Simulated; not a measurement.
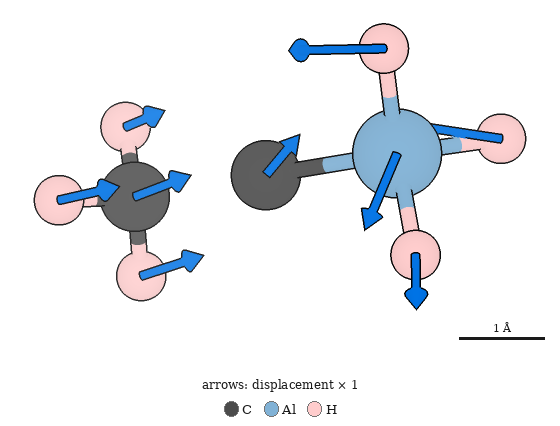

This is a relaxation of C₂H₆Al (charge +1). The starting structure is drawn; blue arrows show the displacements, at their true length. The two geometries are superimposed by the best rigid fit.

A ball-and-stick model, seen from a free direction.

Theory: RKS PBE-D4/def2-SVP.

The input:
```yaml
crystal:
  periodic: [false, false, false]
  atoms:
    - {symbol: C, position_ang: [-0.913108, 1.308315, -1.039036]}
    - {symbol: Al, position_ang: [0.912961, -1.308259, 1.039238]}
    - {symbol: C, position_ang: [-0.000657, 0.000254, 0.000900]}
    - {symbol: H, position_ang: [-1.852005, 0.899554, -1.424247]}
    - {symbol: H, position_ang: [-0.293712, 1.619149, -1.885658]}
    - {symbol: H, position_ang: [-1.138912, 2.188260, -0.429376]}
    - {symbol: H, position_ang: [1.329365, -2.478843, 0.163600]}
    - {symbol: H, position_ang: [0.010602, -1.827122, 2.146907]}
    - {symbol: H, position_ang: [2.158219, -0.705925, 1.669259]}
basis:
  gaussian: {orbitals: def2-SVP}
total_charge: 1
hamiltonian: {xc: pbe, dispersion: d4}
relax: {f_tol: 0.03, max_steps: 250}
```

Command:
```bash
dft run in.yaml --threads 2 --pin off --events-out ev --progress --plain --max-ram 4352MiB
```

> Which element moves most?

Hydrogen: up to 1.82 Å, against 1.04 Å for aluminium.

> What did the optimiser do to the structure, and how much energy did it gain?

After 32 geometry steps the energy has fallen by 7.994 eV. Largest force component: 3.6 eV/Å at the start, 0.024 eV/Å at the end. The forces were under the threshold at step 6 (counted from 0), but the run went on from there. The atom that moves furthest after the best rigid fit is H9 (1.82 Å). Largest moves by element: H 1.82 Å, Al 1.04 Å, C 0.82 Å. Some distances before and after: C3–H7 2.818 → 1.116 Å, Al2–H7 1.520 → 2.470 Å, C1–Al2 3.808 → 2.972 Å, C1–C3 1.904 → 1.543 Å. New bonds form: C1–C3 (1.90 → 1.54 Å), C3–H7 (2.82 → 1.12 Å), C3–H9 (2.82 → 1.12 Å). Bonds break: Al2–H7 (1.52 → 2.47 Å), Al2–H9 (1.52 → 2.47 Å). Bond angles that change, for instance: C3–Al2–H8 110.3° → 179.6°.

Timing: the run behind this (9 atoms in its input) took 14 s (wall time) on 2 threads of AMD EPYC 9R45. The host was shared with other jobs. The program was a development build.
